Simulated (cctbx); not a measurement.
# Structure factors of YGa₂: free atoms against the crystal

YGa₂ in the hexagonal space group P6/mmm, with a = 4.240 Å and c = 4.088 Å. Static structure factors of the conventional cell, from a density by PBE in GPAW (a 450 eV cutoff and 6 × 6 × 6 k-points), are set against those of free spherical atoms at the same places. The geometry is the one relaxed with PBE. The right panel gives the relative changes of the structure factors for X-rays and for electrons, without the weakest reflections.

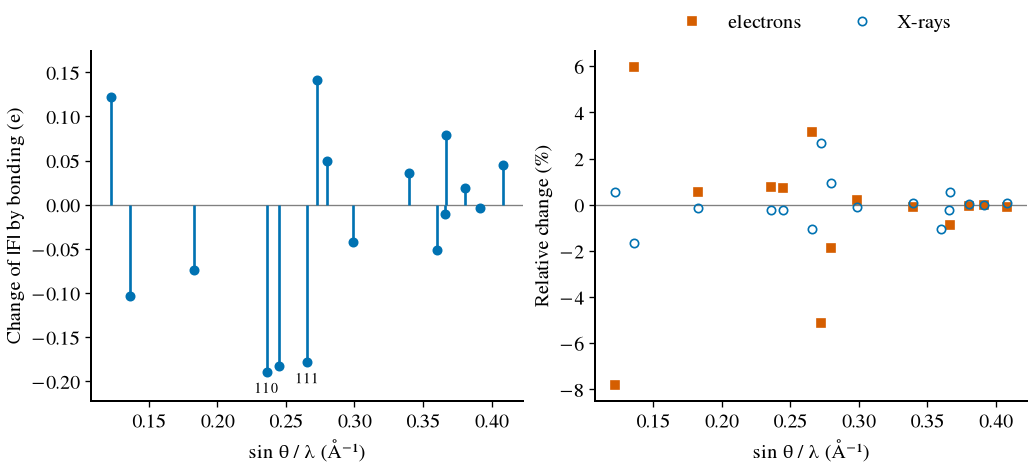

Among the reflections shown the largest change is on 110: |F| goes from 76.29 to 76.10 e, a change of −0.2 %. Electrons feel the nuclei and the electrons together, and at low angles the two nearly cancel, so the same change of density weighs more: for electrons the structure factor of 001 changes by −7.8 %, for X-rays by 0.6 %.

| reflection | d (Å) | free atoms (e) | crystal (e) | change (e) |
| --- | --- | --- | --- | --- |
| 001 | 4.088 | 21.44 | 21.56 | 0.122 |
| 100 | 3.672 | 6.26 | 6.16 | −0.103 |
| 101 | 2.732 | 56.91 | 56.84 | −0.074 |
| 110 | 2.120 | 76.29 | 76.10 | −0.189 |
| 002 | 2.044 | 75.30 | 75.11 | −0.183 |
| 111 | 1.882 | 17.26 | 17.08 | −0.178 |
| 200 | 1.836 | 5.26 | 5.40 | 0.141 |
| 102 | 1.786 | 5.21 | 5.26 | 0.050 |

The structure is taken as given: this run doesn't tell whether it is the form that the compound takes at room conditions.

Unless a measurement is named, the values are calculated.

Wall times in the study that this comes from, which may hold more runs than are used here (YGa2), on shared hosts:

| program | run | level | atoms | k-mesh | cutoff | hardware | wall time |
| --- | --- | --- | --- | --- | --- | --- | --- |
| GPAW | SCF and density | PBE | 3 | 6×6×6 | 450 eV | 4 MPI ranks of Arm Neoverse V1 | 6.1 s |
| cctbx | structure factors | – | – | – | – | 1 thread of Arm Neoverse V1 | 0.31 s |

Each time is that of one step. Some steps read the files of earlier runs, which need not all be listed here.
